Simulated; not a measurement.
# The band structure of SnSe

A single layer of SnSe with a rectangular cell, 2.7 Å from its lowest to its highest nuclei; a = 4.399 Å and b = 4.288 Å in the plane. The bands below were calculated with the PBE functional and spin–orbit coupling (a plane-wave cutoff of 420 eV and 6 × 6 × 1 k-points). Dots are the computed points. Zero is the top of the valence band.

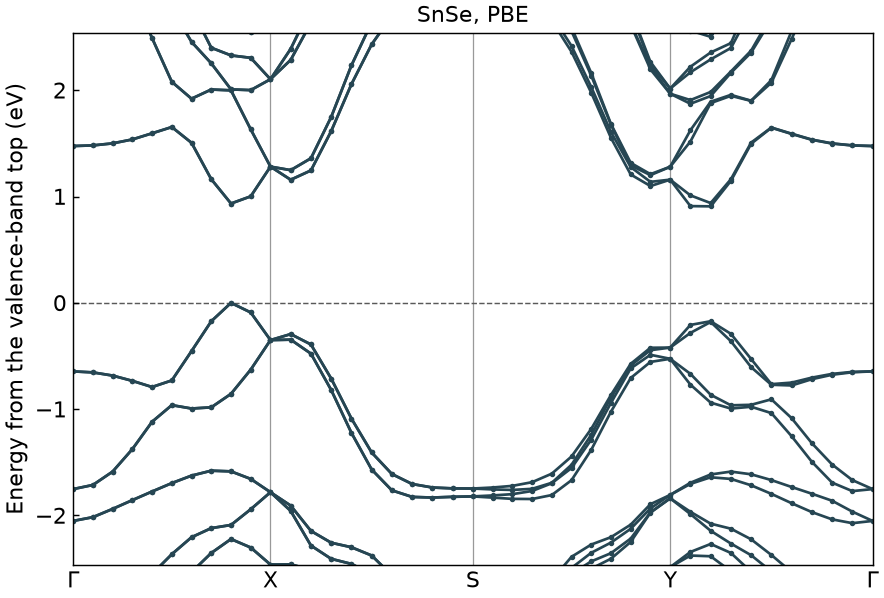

**Where on the path does the valence band peak?** Between X and Γ (about 20 % of the way from X).

**Where does the lowest empty state lie?** Between Y and Γ (about 20 % of the way from Y).

**Is the gap on this path direct, and how large is it?** Indirect, 0.91 eV; the smallest vertical gap is 0.93 eV.

PBE as a rule gives too small a gap, so the measured one is probably larger.

The run (SCF and bands, PBE, spin-orbit, SnSe, 4 atoms, k-mesh 6×6×1, cutoff 420 eV) took 18 s on 1 × NVIDIA H100 80GB HBM3 (shared by up to 6 runs) with 3 threads of AMD EPYC 7R13 (Zen 3), shared host.
